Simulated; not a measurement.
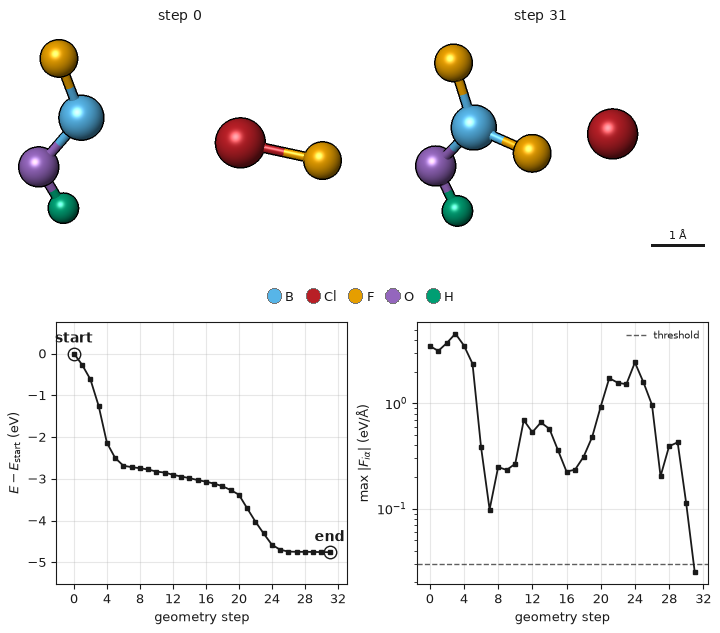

First and last geometry of a relaxation of BHOClF₂ (multiplicity 2), with the history of the run. Style: ball-and-stick. Shown at a tilt.

The run was meant to prepare an end point of a later path (reaction) calculation, from a guessed geometry; whether the relaxed structure still is that end point isn't judged here.

Computed with UKS r2SCAN/def2-SVP. Settings: collinear spin; force threshold 0.03 eV/Å; at most 50 steps.

**Did the run converge, and what did it change?**

It converged. An F atom moves most after the best rigid fit: 2.90 Å. Largest moves by element: F 2.90 Å, Cl 1.42 Å, B 0.75 Å, O 0.70 Å, H 0.67 Å. Some distances before and after: B–F 4.641 → 1.343 Å, Cl–F 1.601 → 2.701 Å, B–F 1.307 → 1.318 Å, B–O 1.332 → 1.342 Å. New bonds form, among them: B–F (4.64 → 1.34 Å). Bonds break, among them: Cl–F (1.60 → 2.70 Å). Among the angles between lasting bonds that change: F–B–O 123.7° → 120.3°. The energy falls by 4.759 eV in 31 geometry steps. Largest force component: 3.5 eV/Å at the start, 0.025 eV/Å at the end.

Limits of the set-up: the start holds two separate molecules, 3.0 Å apart at their closest, whose relative position is a soft coordinate and is computed without a dispersion correction.

Time and hardware: the r2SCAN/def2-SVP relaxation behind this (6 atoms in its input) took 1.9 min on 4 threads of Arm Neoverse V1, with a peak memory of 0.25 GiB. Launch command: `dft run input.yaml --threads 4 --pin off --max-ram 5120MiB --backend cpu --events-out ev --progress --plain --runs-dir out`. The host was shared with other jobs. The program was a development build.
